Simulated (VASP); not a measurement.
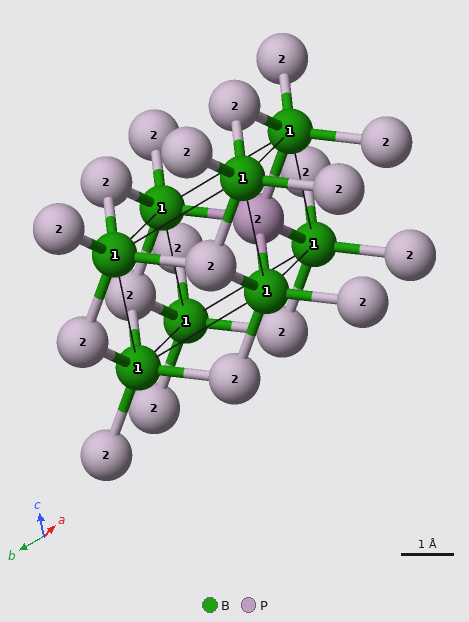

**Figure 1.** The structure as given in the input (ball-and-stick view of the reduced cell, seen at an oblique angle; neighbours outside the cell are drawn fainter; atoms are numbered from 1 in the order of the input).

# BP: single-point calculation

- system: BP (2 atoms in the cell)
- method: DFT, plane waves, PAW, settings varied from a PBE run (VASP 6.6.1)

The structure was built on a prototype by a generator. The geometry comes from this level: r2SCAN (a point of a series of strains).

## INCAR
```
ENCUT = 520.000000
SIGMA = 0.020000
EDIFF = 1.00e-07
GGA = PE
PREC = Accurate
IBRION = -1
ISIF = 2
ISMEAR = -1
NBANDS = 11
NELM = 120
NSW = 0
LASPH = .TRUE.
LCHARG = .FALSE.
LWAVE = .FALSE.
LREAL = .FALSE.
```

## KPOINTS
```
KPOINTS created by Atomic Simulation Environment
0
Gamma
12 12 12
0 0 0
```

## POSCAR
```
B  P
 1.0000000000000000
     0.0000000000000000    2.2181858960000000    2.2683156724000000
     2.2181858960000000    0.0000000000000000    2.2683156724000000
     2.2181858960000000    2.2181858960000000    0.0000000000000000
 B   P
   1   1
Cartesian
  0.0000000000000000  0.0000000000000000  0.0000000000000000
  1.1090929480000000  1.1090929480000000  1.1341578362000000
```

Launch command:
```bash
mpirun -np 1 vasp_std
```

## OSZICAR
```
N       E                     dE             d eps       ncg     rms          rms(c)
DAV:   1     0.992428776061E+01    0.99243E+01   -0.40025E+03  3586   0.661E+02
DAV:   2    -0.130775215152E+02   -0.23002E+02   -0.21792E+02  4729   0.112E+02
DAV:   3    -0.136974023648E+02   -0.61988E+00   -0.61853E+00  4560   0.161E+01
DAV:   4    -0.136996987048E+02   -0.22963E-02   -0.22961E-02  4160   0.116E+00
DAV:   5    -0.136997099466E+02   -0.11242E-04   -0.11242E-04  4481   0.800E-02    0.770E+00
DAV:   6    -0.130052940622E+02    0.69442E+00   -0.15189E+00  4084   0.548E+00    0.414E+00
DAV:   7    -0.128998731352E+02    0.10542E+00   -0.27939E-01  4512   0.263E+00    0.139E+00
DAV:   8    -0.128915836626E+02    0.82895E-02   -0.28240E-02  4210   0.977E-01    0.208E-01
DAV:   9    -0.128919000665E+02   -0.31640E-03   -0.70240E-04  4227   0.183E-01    0.138E-01
DAV:  10    -0.128920897512E+02   -0.18968E-03   -0.23908E-04  4075   0.978E-02    0.297E-02
DAV:  11    -0.128920999049E+02   -0.10154E-04   -0.11164E-05  4534   0.221E-02    0.366E-02
DAV:  12    -0.128921008051E+02   -0.90025E-06   -0.45358E-06  4087   0.105E-02    0.166E-02
DAV:  13    -0.128921006775E+02    0.12759E-06   -0.13322E-07  3396   0.234E-03    0.700E-03
DAV:  14    -0.128921007352E+02   -0.57674E-07   -0.48674E-08  2114   0.122E-03
   1 F= -.12892101E+02 E0= -.12892101E+02  d E =-.209495E-11
```

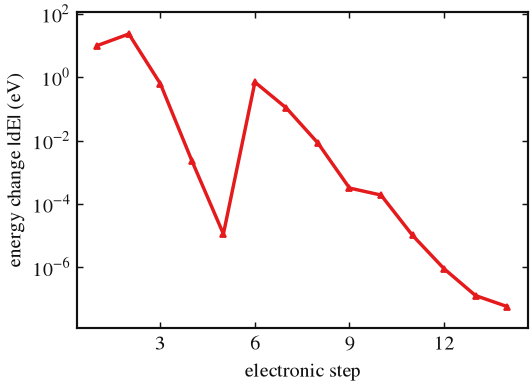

**Figure 2.** Convergence of the self-consistent field: energy change |dE| against the electronic step. It takes 14 electronic steps. The density is held fixed in the first few steps, and dE rises again when its update begins.

## Parts of OUTCAR
```
k-points           NKPTS =    163   k-points in BZ     NKDIM =    163   number of bands    NBANDS=     11

   NELECT =       8.0000    total number of electrons

   dimension x,y,z NGX =    24 NGY =   24 NGZ =   24
   dimension x,y,z NGXF=    48 NGYF=   48 NGZF=   48

  energy-cutoff  :      520.00
  volume of cell :       22.32
      direct lattice vectors                 reciprocal lattice vectors
     0.000000000  2.218185896  2.268315672    -0.225409422  0.225409422  0.220427873
     2.218185896  0.000000000  2.268315672     0.225409422 -0.225409422  0.220427873
     2.218185896  2.218185896  0.000000000     0.225409422  0.225409422 -0.220427873

 k-points in reciprocal lattice and weights: KPOINTS created by Atomic Simulation Env
   0.00000000  0.00000000  0.00000000       0.001
   0.08333333 -0.00000000  0.00000000       0.005
   0.16666667 -0.00000000  0.00000000       0.005
   0.25000000 -0.00000000  0.00000000       0.005
   0.33333333  0.00000000  0.00000000       0.005
   0.41666667 -0.00000000  0.00000000       0.005
   0.50000000 -0.00000000  0.00000000       0.002
   0.08333333  0.08333333  0.00000000       0.001
   0.16666667  0.08333333  0.00000000       0.005
   0.25000000  0.08333333  0.00000000       0.005
   0.33333333  0.08333333  0.00000000       0.005
   0.41666667  0.08333333  0.00000000       0.005
   0.50000000  0.08333333  0.00000000       0.005
  -0.41666667  0.08333333  0.00000000       0.005
  -0.33333333  0.08333333  0.00000000       0.005
  -0.25000000  0.08333333  0.00000000       0.005
  -0.16666667  0.08333333  0.00000000       0.005
  -0.08333333  0.08333333  0.00000000       0.002
   0.16666667  0.16666667  0.00000000       0.001
   0.25000000  0.16666667  0.00000000       0.005
   0.33333333  0.16666667  0.00000000       0.005
   0.41666667  0.16666667  0.00000000       0.005
   0.50000000  0.16666667  0.00000000       0.005
  -0.41666667  0.16666667  0.00000000       0.005
  -0.33333333  0.16666667  0.00000000       0.005
  -0.25000000  0.16666667  0.00000000       0.005
  -0.16666667  0.16666667  0.00000000       0.002
   0.25000000  0.25000000  0.00000000       0.001
   0.33333333  0.25000000  0.00000000       0.005
   0.41666667  0.25000000  0.00000000       0.005
   0.50000000  0.25000000  0.00000000       0.005
  -0.41666667  0.25000000  0.00000000       0.005
  -0.33333333  0.25000000  0.00000000       0.005
  -0.25000000  0.25000000  0.00000000       0.002
   0.33333333  0.33333333  0.00000000       0.001
   0.41666667  0.33333333  0.00000000       0.005
   0.50000000  0.33333333  0.00000000       0.005
  -0.41666667  0.33333333  0.00000000       0.005
  -0.33333333  0.33333333  0.00000000       0.002
   0.41666667  0.41666667  0.00000000       0.001
   0.50000000  0.41666667  0.00000000       0.005
  -0.41666667  0.41666667  0.00000000       0.002
   0.50000000  0.50000000  0.00000000       0.001
   0.08333333  0.00000000  0.08333333       0.002
   0.16666667  0.00000000  0.08333333       0.009
   0.25000000 -0.00000000  0.08333333       0.009
   0.33333333  0.00000000  0.08333333       0.009
   0.41666667 -0.00000000  0.08333333       0.009
   0.50000000 -0.00000000  0.08333333       0.009
  -0.41666667  0.00000000  0.08333333       0.009
  -0.33333333  0.00000000  0.08333333       0.009
  -0.25000000 -0.00000000  0.08333333       0.009
  -0.16666667  0.00000000  0.08333333       0.009
  -0.08333333  0.00000000  0.08333333       0.005
   0.25000000  0.16666667  0.08333333       0.005
   0.33333333  0.16666667  0.08333333       0.009
   0.41666667  0.16666667  0.08333333       0.009
   0.50000000  0.16666667  0.08333333       0.009
  -0.41666667  0.16666667  0.08333333       0.009
  -0.33333333  0.16666667  0.08333333       0.009
  -0.25000000  0.16666667  0.08333333       0.009
  -0.16666667  0.16666667  0.08333333       0.009
  -0.08333333  0.16666667  0.08333333       0.005
   0.33333333  0.25000000  0.08333333       0.005
   0.41666667  0.25000000  0.08333333       0.009
   0.50000000  0.25000000  0.08333333       0.009
  -0.41666667  0.25000000  0.08333333       0.009
  -0.33333333  0.25000000  0.08333333       0.009
  -0.25000000  0.25000000  0.08333333       0.009
  -0.16666667  0.25000000  0.08333333       0.005
   0.41666667  0.33333333  0.08333333       0.005
   0.50000000  0.33333333  0.08333333       0.009
  -0.41666667  0.33333333  0.08333333       0.009
  -0.33333333  0.33333333  0.08333333       0.009
  -0.25000000  0.33333333  0.08333333       0.005
   0.50000000  0.41666667  0.08333333       0.005
  -0.41666667  0.41666667  0.08333333       0.009
  -0.33333333  0.41666667  0.08333333       0.005
  -0.41666667  0.50000000  0.08333333       0.002
   0.16666667  0.00000000  0.16666667       0.002
   0.25000000  0.00000000  0.16666667       0.009
   0.33333333  0.00000000  0.16666667       0.009
   0.41666667  0.00000000  0.16666667       0.009
   0.50000000  0.00000000  0.16666667       0.009
  -0.41666667  0.00000000  0.16666667       0.009
  -0.33333333 -0.00000000  0.16666667       0.009
  -0.25000000  0.00000000  0.16666667       0.009
  -0.16666667  0.00000000  0.16666667       0.005
   0.25000000  0.08333333  0.16666667       0.005
   0.33333333  0.08333333  0.16666667       0.009
   0.41666667  0.08333333  0.16666667       0.009
   0.50000000  0.08333333  0.16666667       0.009
  -0.41666667  0.08333333  0.16666667       0.005
   0.41666667  0.25000000  0.16666667       0.005
   0.50000000  0.25000000  0.16666667       0.009
  -0.41666667  0.25000000  0.16666667       0.009
  -0.33333333  0.25000000  0.16666667       0.009
  -0.25000000  0.25000000  0.16666667       0.009
  -0.16666667  0.25000000  0.16666667       0.009
  -0.08333333  0.25000000  0.16666667       0.005
   0.50000000  0.33333333  0.16666667       0.005
  -0.41666667  0.33333333  0.16666667       0.009
  -0.33333333  0.33333333  0.16666667       0.009
  -0.25000000  0.33333333  0.16666667       0.009
  -0.16666667  0.33333333  0.16666667       0.005
  -0.41666667  0.41666667  0.16666667       0.005
  -0.33333333  0.41666667  0.16666667       0.009
  -0.25000000  0.41666667  0.16666667       0.005
  -0.33333333  0.50000000  0.16666667       0.002
   0.25000000  0.00000000  0.25000000       0.002
   0.33333333  0.00000000  0.25000000       0.009
   0.41666667  0.00000000  0.25000000       0.009
   0.50000000  0.00000000  0.25000000       0.009
  -0.41666667  0.00000000  0.25000000       0.009
  -0.33333333  0.00000000  0.25000000       0.009
  -0.25000000  0.00000000  0.25000000       0.005
   0.33333333  0.08333333  0.25000000       0.005
   0.41666667  0.08333333  0.25000000       0.009
   0.50000000  0.08333333  0.25000000       0.009
  -0.41666667  0.08333333  0.25000000       0.009
  -0.33333333  0.08333333  0.25000000       0.009
  -0.25000000  0.08333333  0.25000000       0.009
  -0.16666667  0.08333333  0.25000000       0.005
  -0.41666667  0.33333333  0.25000000       0.005
  -0.33333333  0.33333333  0.25000000       0.009
  -0.25000000  0.33333333  0.25000000       0.009
  -0.16666667  0.33333333  0.25000000       0.009
  -0.08333333  0.33333333  0.25000000       0.005
  -0.33333333  0.41666667  0.25000000       0.005
  -0.25000000  0.41666667  0.25000000       0.009
  -0.16666667  0.41666667  0.25000000       0.005
  -0.25000000  0.50000000  0.25000000       0.002
   0.33333333  0.00000000  0.33333333       0.002
   0.41666667  0.00000000  0.33333333       0.009
   0.50000000 -0.00000000  0.33333333       0.009
  -0.41666667  0.00000000  0.33333333       0.009
  -0.33333333 -0.00000000  0.33333333       0.005
   0.41666667  0.08333333  0.33333333       0.005
   0.50000000  0.08333333  0.33333333       0.009
  -0.41666667  0.08333333  0.33333333       0.009
  -0.33333333  0.08333333  0.33333333       0.009
  -0.25000000  0.08333333  0.33333333       0.005
   0.50000000  0.16666667  0.33333333       0.005
  -0.41666667  0.16666667  0.33333333       0.009
  -0.33333333  0.16666667  0.33333333       0.005
  -0.25000000  0.41666667  0.33333333       0.005
  -0.16666667  0.41666667  0.33333333       0.009
  -0.08333333  0.41666667  0.33333333       0.005
  -0.16666667  0.50000000  0.33333333       0.002
   0.41666667  0.00000000  0.41666667       0.002
   0.50000000  0.00000000  0.41666667       0.009
  -0.41666667  0.00000000  0.41666667       0.005
   0.50000000  0.08333333  0.41666667       0.005
  -0.41666667  0.08333333  0.41666667       0.009
  -0.33333333  0.08333333  0.41666667       0.005
  -0.41666667  0.16666667  0.41666667       0.005
  -0.33333333  0.16666667  0.41666667       0.009
  -0.25000000  0.16666667  0.41666667       0.005
  -0.08333333  0.50000000  0.41666667       0.002
   0.50000000  0.00000000  0.50000000       0.001
  -0.41666667  0.08333333  0.50000000       0.002
  -0.33333333  0.16666667  0.50000000       0.002
  -0.25000000  0.25000000  0.50000000       0.001

 E-fermi :   8.4572

 k-point     1 :       0.0000    0.0000    0.0000
  band No.  band energies     occupation
      1      -7.8920      2.00000
      2       7.8282      2.00000
      3       8.0581      2.00000
      4       8.0581      2.00000
      5      11.4152      0.00000
      6      11.4152      0.00000
      7      11.5382      0.00000
      8      16.0505      0.00000
      9      19.8064      0.00000
     10      19.9309      0.00000
     11      20.5497      0.00000

 k-point     2 :       0.0833   -0.0000    0.0000
  band No.  band energies     occupation
      1      -7.7619      2.00000
      2       6.9855      2.00000
      3       7.6882      2.00000
      4       7.8417      2.00000
      5      11.7270      0.00000
      6      11.7303      0.00000
      7      11.9100      0.00000
      8      16.3846      0.00000
      9      19.4130      0.00000
     10      19.9613      0.00000
     11      20.2398      0.00000

 k-point     3 :       0.1667   -0.0000    0.0000
  band No.  band energies     occupation
      1      -7.3748      2.00000
      2       5.0670      2.00000
      3       7.1958      2.00000
      4       7.3900      2.00000
      5      12.1077      0.00000
      6      12.3761      0.00000
      7      12.4689      0.00000
      8      17.2032      0.00000
      9      18.8124      0.00000
     10      19.1960      0.00000
     11      21.1056      0.00000

 k-point     4 :       0.2500   -0.0000    0.0000
  band No.  band energies     occupation
      1      -6.7422      2.00000
      2       2.9952      2.00000
      3       6.7091      2.00000
      4       6.9434      2.00000
      5      12.1487      0.00000
      6      12.8591      0.00000
      7      12.8789      0.00000
      8      18.0045      0.00000
      9      18.9668      0.00000
     10      19.1251      0.00000
     11      21.4367      0.00000

 k-point     5 :       0.3333    0.0000    0.0000
  band No.  band energies     occupation
      1      -5.8959      2.00000
      2       1.0423      2.00000
      3       6.3304      2.00000
      4       6.6007      2.00000
      5      12.0597      0.00000
      6      12.8904      0.00000
      7      12.9949      0.00000
      8      18.3486      0.00000
      9      20.0085      0.00000
     10      20.0565      0.00000
     11      21.9108      0.00000

 [... the levels of 157 k-points are left out ...]

 k-point   163 :      -0.2500    0.2500    0.5000
  band No.  band energies     occupation
      1      -2.4250      2.00000
      2      -0.2281      2.00000
      3       2.0416      2.00000
      4       2.2711      2.00000
      5      13.0852      0.00000
      6      14.5818      0.00000
      7      15.2402      0.00000
      8      15.4029      0.00000
      9      21.5370      0.00000
     10      24.9755      0.00000
     11      25.3694      0.00000

  Total        1.5659039      1.5659039      0.6732847      0.0000000      0.0000000      0.0000000
  in kB      112.3948235    112.3948235     48.3259021      0.0000000      0.0000000      0.0000000
  external PRESSURE =      91.0385164 kB  Pullay stress =       0.0000000 kB

 POSITION                                       TOTAL-FORCE (eV/Angst)
 -----------------------------------------------------------------------------------
      0.00000      0.00000      0.00000         0.000000      0.000000     -0.000000
      1.10909      1.10909      1.13416        -0.000000     -0.000000      0.000000
 -----------------------------------------------------------------------------------
    total drift:                               -0.000000     -0.000000      0.000000

  FREE ENERGIE OF THE ION-ELECTRON SYSTEM (eV)
  ---------------------------------------------------
  free  energy   TOTEN  =       -12.8921007352 eV

  energy  without entropy=      -12.8921007352  energy(sigma->0) =      -12.89210074
```

## Results in brief

```json
{"quantity": "outcome", "value": "converged"}
{"quantity": "space group (tolerance 0.01 Å)", "value": "I-4m2 (119)"}
{"quantity": "electrons treated", "value": "8"}
{"quantity": "free energy", "value": "−12.8921 eV"}
{"quantity": "Fermi energy", "value": "8.457 eV"}
{"quantity": "band gap", "value": "1.00 eV"}
{"quantity": "pressure", "value": "9.10 GPa"}
{"quantity": "largest force (length of the vector)", "value": "under 0.001 eV/Å"}
{"quantity": "hardware", "value": "1 CPU thread, shared host"}
{"quantity": "wall time", "value": "10 s"}
{"quantity": "peak memory", "value": "0.16 GiB"}
```

Hardware used: one MPI rank of Intel Xeon 6975P-C. The machine was shared with other jobs.
